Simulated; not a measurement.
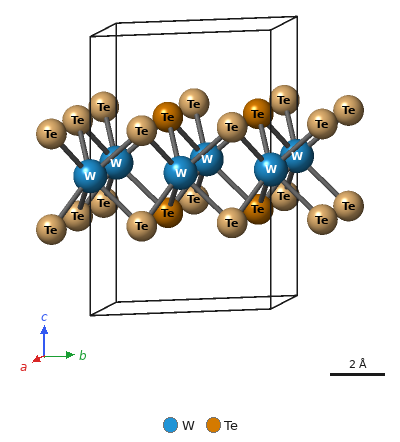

Fig. 1: The input geometry (ball-and-stick view of the 1 × 2 repeat of the cell, with the vacuum cut short, seen slightly off an axis; neighbours outside the cell are drawn fainter). An atom can appear more than once, as a periodic image. Near neighbours in the periodic cell (some may lie outside the picture): W has 6 Te at 2.73 Å; Te has 3 W at 2.73 Å.

## Run report: WTe₂, single-point calculation

System: WTe₂ (slab, 3 atoms in the cell).
Method: DFT, PBE, dispersion d3bj, plane waves, PAW, PAW set soft_1, no spin polarisation.

The program's output
```
Warning: output.forces, output.stress, relax.cell or npt_langevin: where a Kohn–Sham band that disperses or a degenerate level is filled in part under the method tetrahedron, the forces or the stress that this run publishes need not agree with its energy (scf.occupations.method in the input reference, under Limitations); prefer a smearing scheme for the forces or the stress
Engine: dft, aarch64-unknown-linux-gnu
Pseudopotentials: kind: paw
Pseudopotential: W, paw, valence charge 14, recommended cutoff 420 eV (normal), [file]
Pseudopotential: Te, paw, valence charge 16, recommended cutoff 420 eV (normal), [file]
Functional definition: PBE
  parameter kappa = 0.804
  parameter beta = 0.06672455060314922
  exchange = pbe_x(kappa = kappa, mu = beta*pi^2/3)
  correlation = pbe_c(beta = beta)
Crystal: 3 atoms, lattice volume = 263.987 Å³
Basis set: ecut = 420 eV, 5153 PW (Γ), exchange–correlation on 48×48×360 points (8 copies of the dense FFT grid, shifted against one another)
Bands: 28, of which v1, the nominal top of the filled ones, is band 23 counted from 1 (22 counted from 0)
Symmetry: 6 space group operations
k-points: 12 of 81 (time reversal used)
Non-local potential: W, projectors of the file, l = 0: 3, l = 1: 2, l = 2: 2, l = 3: 1
Non-local potential: Te, projectors of the file, l = 0: 2, l = 1: 2, l = 2: 2, l = 3: 1
PAW form: soft (Blöchl's): semilocal exchange-correlation on the pseudo side does not see the compensation charge
PAW one-centre angular grid: W, 590 points (default); XC on 64 Gauss nodes
PAW one-centre angular grid: Te, 590 points (default); XC on 64 Gauss nodes
Initial density: superposition of atomic densities (neutral atoms: chi_scale 0, normalization atom)
Initial wavefunctions: pseudopotential atomic-orbital guess
Functional: x = pbe(κ = 0.804, μ = 0.2195149727645171), c = pbe(β = 0.06672455060314922)
SCF iter   1: F=—  HF=-24347.791897 eV  |F-HF|=—  |Δ(HF+E_count)|=         —  Δρ=1.58e-2  dr2=2.49e0  ethr=3.10e-3  p=0.000 e·Å  D=1.77e-7 V/Å  ΔV_dip=-0.00 eV  dr2_dipole=9.71e-8  V_vac-E_F(+/−)=6.17/6.17 eV  ⟨swp⟩=11.9  Hψ=1976  notcnv=0
efield: sawtooth ramp at fractional position 0.0150 (placed from the atoms, in the widest stretch of the axis that holds none; the zero of the levels goes with the place), width 0.0400; the density the first Hamiltonian is built on has a dipole p = 0.000 e·Å; the dipole correction subtracts the counter field D = 1.77e-7 V/Å, which shifts the + side's vacuum level by -0.00 eV against the − side's; the planar-averaged density in the ramp window peaks in size at 1.5e-6 e/Å³
preconditioner: auto → none  [insulator: Δε(μ)=0.974 eV  Ē_g=7.694 eV  n_scr=16 (ndim 8)  ℏωp=9.7 eV  f_vac=0.685  ε∞_Penn≈2.6]
SCF iter   2: F=—  HF=-24349.079990 eV  |F-HF|=—  |Δ(HF+E_count)|=    1.29e0  Δρ=3.05e-2  dr2=1.34e1  ethr=3.10e-3  p=-0.000 e·Å  D=-1.82e-4 V/Å  ΔV_dip=0.00 eV  dr2_dipole=3.58e-6  V_vac-E_F(+/−)=2.12/2.12 eV  ⟨swp⟩=4.8  Hψ=1032  notcnv=0  defer=12  κ⁻¹=1.0e0(r=1)
SCF iter   3: F=—  HF=-24347.384952 eV  |F-HF|=—  |Δ(HF+E_count)|=    1.70e0  Δρ=5.76e-3  dr2=1.17e-1  ethr=3.10e-3  p=0.000 e·Å  D=1.36e-4 V/Å  ΔV_dip=-0.00 eV  dr2_dipole=1.76e-6  V_vac-E_F(+/−)=4.89/4.90 eV  ⟨swp⟩=4.7  Hψ=915  notcnv=0  defer=12  κ⁻¹=3.9e-3(r=2)
SCF iter   4: F=—  HF=-24347.373394 eV  |F-HF|=—  |Δ(HF+E_count)|=   1.16e-2  Δρ=2.22e-3  dr2=9.24e-3  ethr=2.55e-4  p=-0.001 e·Å  D=-6.92e-4 V/Å  ΔV_dip=0.02 eV  dr2_dipole=5.43e-5  V_vac-E_F(+/−)=4.68/4.67 eV  ⟨swp⟩=2.5  Hψ=486  notcnv=0  defer=12  κ⁻¹=6.9e-4(r=3)
SCF iter   5: F=—  HF=-24347.374085 eV  |F-HF|=—  |Δ(HF+E_count)|=   6.91e-4  Δρ=6.93e-4  dr2=7.13e-3  ethr=2.01e-5  p=0.006 e·Å  D=3.91e-3 V/Å  ΔV_dip=-0.10 eV  dr2_dipole=1.80e-3  V_vac-E_F(+/−)=4.58/4.68 eV  ⟨swp⟩=3.4  Hψ=576  notcnv=0  defer=12  κ⁻¹=2.9e-4(r=4)
SCF iter   6: F=—  HF=-24347.373647 eV  |F-HF|=—  |Δ(HF+E_count)|=   4.38e-4  Δρ=5.32e-4  dr2=2.40e-3  ethr=1.55e-5  p=-0.003 e·Å  D=-2.20e-3 V/Å  ΔV_dip=0.05 eV  dr2_dipole=5.66e-4  V_vac-E_F(+/−)=4.66/4.60 eV  ⟨swp⟩=3.2  Hψ=459  notcnv=0  defer=12  κ⁻¹=1.4e-5(r=5)
SCF iter   7: F=—  HF=-24347.373476 eV  |F-HF|=—  |Δ(HF+E_count)|=   1.71e-4  Δρ=1.29e-4  dr2=4.69e-5  ethr=5.23e-6  p=0.000 e·Å  D=1.78e-5 V/Å  ΔV_dip=-0.00 eV  dr2_dipole=1.20e-6  V_vac-E_F(+/−)=4.65/4.65 eV  ⟨swp⟩=2.9  Hψ=454  notcnv=0  defer=12  κ⁻¹=1.3e-6(r=6)
SCF iter   8: F=—  HF=-24347.373480 eV  |F-HF|=—  |Δ(HF+E_count)|=   3.55e-6  Δρ=2.68e-5  dr2=3.23e-6  ethr=1.02e-7  p=-0.000 e·Å  D=-7.24e-5 V/Å  ΔV_dip=0.00 eV  dr2_dipole=6.29e-7  V_vac-E_F(+/−)=4.64/4.64 eV  ⟨swp⟩=3.1  Hψ=657  notcnv=0  defer=12  κ⁻¹=5.5e-8(r=7)
SCF iter   9: F=—  HF=-24347.373479 eV  |F-HF|=—  |Δ(HF+E_count)|=   1.14e-7  Δρ=5.44e-6  dr2=2.40e-7  ethr=7.03e-9  p=0.000 e·Å  D=2.28e-5 V/Å  ΔV_dip=-0.00 eV  dr2_dipole=5.58e-8  V_vac-E_F(+/−)=4.64/4.64 eV  ⟨swp⟩=3.1  Hψ=502  notcnv=0  defer=12  κ⁻¹=3.5e-9(r=8)
iter 10 met the thresholds in force, and the SCF goes on: an eigenvalue changes by 22.83 meV, over its tolerance of 10.00 meV (output.eigenvalues, Limitations)
SCF iter  10: F=-24347.373479 eV  HF=-24347.373479 eV  |F-HF|=2.87e-9  |Δ(HF+E_count)|=   2.50e-8  Δρ=1.42e-6  dr2=5.98e-9  ethr=2.17e-10  p=0.000 e·Å  D=5.06e-7 V/Å  ΔV_dip=-0.00 eV  dr2_dipole=3.04e-10  V_vac-E_F(+/−)=4.64/4.64 eV  ⟨swp⟩=10.0  Hψ=1514  notcnv=0  κ⁻¹=7.9e-10(r=8)
iter 11 met the thresholds in force, and the SCF goes on: an eigenvalue changes by 22.83 meV, over its tolerance of 10.00 meV (output.eigenvalues, Limitations)
SCF iter  11: F=-24347.373479 eV  HF=-24347.373479 eV  |F-HF|=6.37e-10  |Δ(HF+E_count)|=  2.91e-10  Δρ=3.86e-7  dr2=8.37e-10  ethr=1.30e-11  p=-0.000 e·Å  D=-1.99e-7 V/Å  ΔV_dip=0.00 eV  dr2_dipole=1.11e-10  V_vac-E_F(+/−)=4.64/4.64 eV  ⟨swp⟩=2.2  Hψ=1217  notcnv=0  κ⁻¹=1.2e-8(r=8)
SCF iter  12: F=-24347.373479 eV  HF=-24347.373479 eV  |F-HF|=4.00e-11  |Δ(HF+E_count)|=  1.13e-10  Δρ=1.53e-7  dr2=5.24e-11  ethr=1.82e-12  p=-0.000 e·Å  D=-4.34e-8 V/Å  ΔV_dip=0.00 eV  dr2_dipole=5.42e-12  V_vac-E_F(+/−)=4.64/4.64 eV  ⟨swp⟩=1.9  Hψ=870  notcnv=0
SCF 1 converged in 12 iterations: F = -24347.373479 eV  dr2 = 5.24e-11
  greatest PAW one-centre occupation: 0.999 electrons in one spin orbital (limit 2), on the W atom at site 0 (counted from 0), in its partial waves of l = 0
```

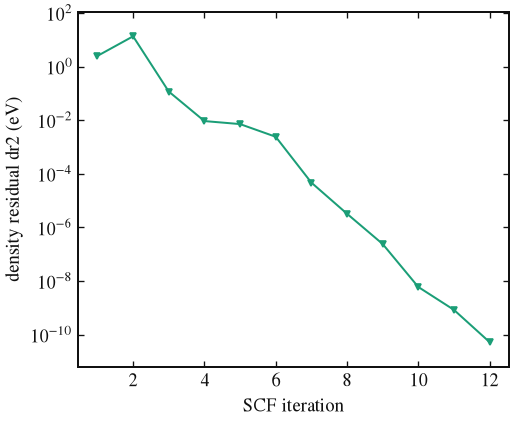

Fig. 2: Convergence of the self-consistent field: density residual dr2 against the SCF iteration. The residual comes down, with one marked jump up, by a factor of about 5, at step 2.

```
SCF converged after 12 iterations
Stability not checked: this state was not tested for a lower state beside it, because cold or Methfessel-Paxton smearing, or corrected tetrahedra, fill the levels in a way that the test cannot read (fill_not_monotonic; see scf.lower_state_search)
an eigenvalue changed by more than its tolerance at an iteration that met the thresholds in force, so the SCF went on 2 times: the last check found none over its tolerance
Free energy (F): -24347.373479 eV
Harris-Foulkes:  -24347.373479 eV  (|F-HF|=4.00e-11)
Internal energy: -24347.373479 eV  (E = F + TS)
E sigma→0 (E₀):  -24347.373479 eV
Fermi energy:    0.313908 eV
Dipole field:    D = 0.000003 V/Å  (p = 0.000004 e·Å, saw-weighted, corrected)
Work function:   Φ+ = 4.6409 eV   Φ− = 4.6410 eV
Levels:          The Fermi level and band energies are counted from a zero that moves with the ramp; work functions are not
--- Per-component energies (eV) ---
  E_band       = -1176.814793
  E_kinetic    = 767.946896
  E_local      = -48274.958465  (includes V_loc(G=0)·N_el)
  E_nonlocal   = 108.310166
  E_hartree    = 23807.155134
  E_xc         = -512.242259
  E_vxc        = -434.874376  (∫ρ·V_xc dr)
  E_paw        = -17922.325625  (= ΣΔE_a)
  E_vpaw       = -957.549576  (= ΣTr[D̂ρ^β])
  E_aug_tail   = 0.000321  (compensation charges beyond the density's cutoff)
  E_efield     = 0.000000  (sawtooth field / dipole correction)
  E_vefield    = 0.000000  (∫n·V_field dr)
  E_ewald      = 17679.908789
  E_disp       = -1.168437  (pairwise vdW)
  E_smearing   = -0.000000  (= −TS)
  E_closure    = -0.000000  (closes the sum)
  Σ components = -24347.373479   (vs F -24347.373479, Δ=0.00e0)
--- Forces (eV/Å), atoms counted from 1 ---
  atom   1  W     -0.00000000    -0.00000000     0.00000513
  atom   2  Te     0.00000000     0.00000000     0.01410085
  atom   3  Te     0.00000000     0.00000000    -0.01409920
  max |Σ_I F_I| component: 6.78e-6 eV/Å
--- Band table (eV; the first three rows and the last of 12) ---
  k-point 0: bands = ["-73.5500", "-37.7975", "-37.7500", "-37.7500", "-36.3203", "-36.3203", "-36.3088", "-36.3088", "-36.2567", "-36.2567", "-36.2471", "-36.2430", "-36.2430", "-36.2388", "-12.8387", "-11.6842", "-5.4002", "-1.8174", "-1.4433", "-1.4433", "-0.5212", "-0.5212", "-0.3271", "3.5076", "3.5076", "3.7734", "3.7734", "4.1954"]
  k-point 1: bands = ["-73.5495", "-37.7998", "-37.7616", "-37.7535", "-36.3180", "-36.3177", "-36.3100", "-36.3071", "-36.2570", "-36.2545", "-36.2481", "-36.2421", "-36.2418", "-36.2374", "-12.6529", "-11.5618", "-5.1872", "-2.0384", "-1.9131", "-1.2906", "-0.7773", "-0.5776", "-0.3357", "2.8468", "2.9478", "3.4210", "3.7004", "4.5244"]
  k-point 2: bands = ["-73.5484", "-37.8055", "-37.7909", "-37.7625", "-36.3135", "-36.3132", "-36.3112", "-36.3028", "-36.2576", "-36.2526", "-36.2481", "-36.2391", "-36.2375", "-36.2338", "-12.1258", "-11.2167", "-4.6198", "-3.0336", "-2.6576", "-1.3140", "-1.0276", "-0.8887", "-0.5466", "1.9571", "2.6902", "2.7637", "4.0342", "5.0074"]
  k-point 11: bands = ["-73.5458", "-37.8293", "-37.8189", "-37.8161", "-36.3085", "-36.3072", "-36.3052", "-36.2941", "-36.2633", "-36.2630", "-36.2320", "-36.2276", "-36.2257", "-36.2244", "-10.2326", "-10.0326", "-4.7684", "-4.5217", "-3.8403", "-2.9834", "-2.8948", "-1.6530", "0.3139", "1.5186", "2.3191", "3.2449", "4.4958", "4.9243"]
```

This output came from the following input.

Input file
```yaml
crystal:
  lattice:
    - [3.5072172215, 0.0, 0.0]
    - [-1.7536086108, 3.0373392105, 0.0]
    - [0.0, 0.0, 24.7814195648]
  atoms:
    - { symbol: W, position: [0.0, 0.0, 0.5349700326] }
    - { symbol: Te, position: [0.3333333333, 0.6666666667, 0.6085777098] }
    - { symbol: Te, position: [0.3333333333, 0.6666666667, 0.4613623553] }
basis:
  ecutwfc: 420
kpoints:
  mp_grid: { grid: [9, 9, 1] }
hamiltonian:
  xc: pbe
  pseudopotentials: { kind: paw, paw: { folder: soft_1 } }
  dispersion: d3bj
scf:
  occupations: { method: tetrahedron }
output:
  forces: true
  eigenvalues: true
efield:
  axis: 3
  dipole_correction: true
  ramp_width: 0.04
```

Run as:
```bash
dft run input.yaml --threads 1 --pin off --max-ram 3072MiB --backend cpu --events-out ev --progress --plain --runs-dir out
```

Summary

```csv
quantity,value
outcome,converged
electrons treated,46
free energy,−24347.3735 eV
Fermi energy,0.314 eV
gap on the k-point mesh,1.20 eV
largest force (length of the vector),0.014 eV/Å
hardware,"1 thread of Arm Neoverse V1, 24 GiB of memory available, shared host"
wall time,11 s
peak memory,0.41 GiB
```

Remarks

Settings chosen away from the usual ones: scf.occupations.width removed; scf.occupations.method set to tetrahedron (from gaussian). Spin–orbit coupling is left out, which matters for W.
